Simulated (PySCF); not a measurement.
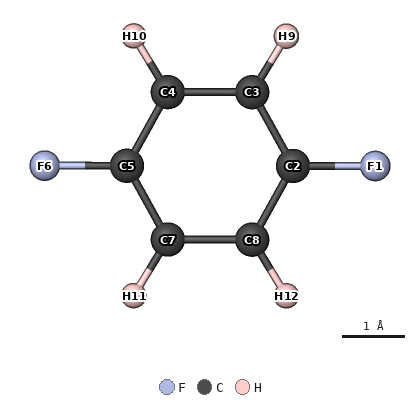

Fig. 1: The input geometry (ball-and-stick view, seen on its broad side; atoms are numbered from 1 in the order of the input).

# C₆H₄F₂: NMR shielding calculation

C₆H₄F₂ (1,4-difluorobenzene), SMILES Fc1ccc(F)cc1, computed with GIAO BLYP/aug-pcSseg-1 NMR shielding, non-relativistic, gas phase (PySCF 2.14.0).

The run did not end well. The geometry comes from this level: GFN2-xTB.

Input
```
{"job": {"kind": "nmr", "xc": "BLYP", "basis": "aug-pcSseg-1", "pop": false, "scf": {"diis": false, "max_cycle": 88}}, "charge": 0, "multiplicity": 1}
F     -2.684226    -0.349174    -0.070435
C     -1.348566    -0.175099    -0.036247
C     -0.529338    -1.290477    -0.015920
C      0.841741    -1.112343     0.018728
C      1.349137     0.175263     0.031167
F      2.685041     0.347970     0.064079
C      0.529696     1.290601     0.011389
C     -0.841700     1.112829    -0.022658
H     -0.964899    -2.276735    -0.026956
H      1.513008    -1.955695     0.036231
H      0.965534     2.276585     0.022552
H     -1.514231     1.955590    -0.037957
```

The first line tells a small driver script what to run in PySCF; the rest is the geometry in Å.

Machine: 1 CPU thread, shared host.

Launch command:
```bash
OMP_NUM_THREADS=1 python <driver script> task.json out
```

What the program printed
```
final grid: 111944 points
cycle   1  E = -430.5084967923  dE =  1.203e+00  |g| = 7.036e-01  |ddm| = 2.034e+01
cycle   2  E = -430.3747036674  dE =  1.338e-01  |g| = 1.141e+00  |ddm| = 1.089e+01
cycle   3  E = -429.9733327896  dE =  4.014e-01  |g| = 1.964e+00  |ddm| = 1.413e+01
cycle   4  E = -428.0973271779  dE =  1.876e+00  |g| = 3.858e+00  |ddm| = 3.005e+01
cycle   5  E = -425.6904921885  dE =  2.407e+00  |g| = 5.582e+00  |ddm| = 3.853e+01
cycle   6  E = -407.6100616595  dE =  1.808e+01  |g| = 8.223e+00  |ddm| = 3.827e+01
cycle   7  E = -361.2145245575  dE =  4.640e+01  |g| = 1.549e+01  |ddm| = 1.618e+02
cycle   8  E = -335.3555570886  dE =  2.586e+01  |g| = 1.383e+01  |ddm| = 1.756e+02
cycle   9  E = -269.2409099792  dE =  6.611e+01  |g| = 2.407e+01  |ddm| = 3.088e+02
cycle  10  E = -320.9891521566  dE = -5.175e+01  |g| = 1.524e+01  |ddm| = 3.087e+02
[... 68 cycles left out ...]
cycle  79  E = 54.4228863635  dE =  1.392e+02  |g| = 3.371e+01  |ddm| = 2.303e+02
cycle  80  E = -84.8206934707  dE = -1.392e+02  |g| = 2.291e+01  |ddm| = 2.303e+02
cycle  81  E = 54.4228863635  dE =  1.392e+02  |g| = 3.371e+01  |ddm| = 2.303e+02
cycle  82  E = -84.8206934707  dE = -1.392e+02  |g| = 2.291e+01  |ddm| = 2.303e+02
cycle  83  E = 54.4228863635  dE =  1.392e+02  |g| = 3.371e+01  |ddm| = 2.303e+02
cycle  84  E = -84.8206934708  dE = -1.392e+02  |g| = 2.291e+01  |ddm| = 2.303e+02
cycle  85  E = 54.4228863636  dE =  1.392e+02  |g| = 3.371e+01  |ddm| = 2.303e+02
cycle  86  E = -84.8206934707  dE = -1.392e+02  |g| = 2.291e+01  |ddm| = 2.303e+02
cycle  87  E = 54.4228863635  dE =  1.392e+02  |g| = 3.371e+01  |ddm| = 2.303e+02
cycle  88  E = -84.8206934707  dE = -1.392e+02  |g| = 2.291e+01  |ddm| = 2.303e+02
SCF not converged, last energy = -84.8206934707
```

What the run reported

| quantity | value |
| --- | --- |
| outcome | not converged |
| total energy | −84.820693 hartree |
| HOMO | −141.61 eV |
| LUMO | −141.23 eV |
| dipole moment | 387.81 D |
| wall time | 6 min |
| peak memory | 0.66 GiB |

Some settings of this run were drawn to be unusual or wrong. The run did not converge. At least one of its steps failed, so the values that rest on that step are not results.

Hardware used: one thread of Intel Xeon Platinum 8488C. The machine was shared with other jobs.
